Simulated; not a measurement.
The electronic bands computed for GaAs wire along [111], 24 atoms a period, H-terminated.

Computed with an electronic-structure code: DFT PBE, plane waves, PAW; relaxation at a fixed period. Run with stretch 0.96, cutoff 420 eV, 1×1×7 k-mesh, Fermi-Dirac occupations, smearing width 0.05 eV, PAW set soft 2. Values taken over the cell's volume include its vacuum. The program's warnings: k point list ram cut and stress SCF threshold loose.

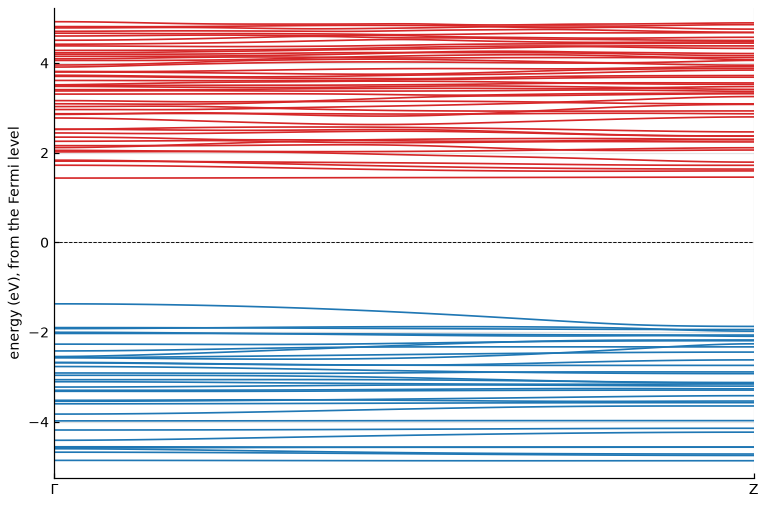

Electronic bands along the path; lines of filled and empty bands in two colours.

What does this show?

The 362 valence electrons fill 181 bands exactly, which allows a gap. The path shows a direct gap of 2.80 eV (valence top at Γ, conduction bottom at Γ).

Electronic bands along the path, in eV, zero at the Fermi level; v1 is the highest filled band, c1 the lowest empty one:

```
point     v4     v3     v2     v1    c1    c2    c3    c4
    Γ  -2.00  -1.92  -1.90  -1.37  1.44  1.72  1.81  1.83
    Z  -2.06  -1.98  -1.94  -1.87  1.46  1.59  1.64  1.72
```

The run (relaxation of atoms and bands, PBE, Ga6As6H13, 50 atoms, k-mesh 1×1×7, cutoff 420 eV) took 9.8 min on 8 threads of Intel Xeon 6975P-C (Granite Rapids), shared host.

[Logs are printed without paths, hosts, clocks, repeated set-up lines and the standing remarks that a program may print on its own settings, such as how far it seeks lower states.]

[Hosts, paths, dates, database ids (printed as entryN), source tags and the programs' standing remarks are cut or masked in the printed files.]
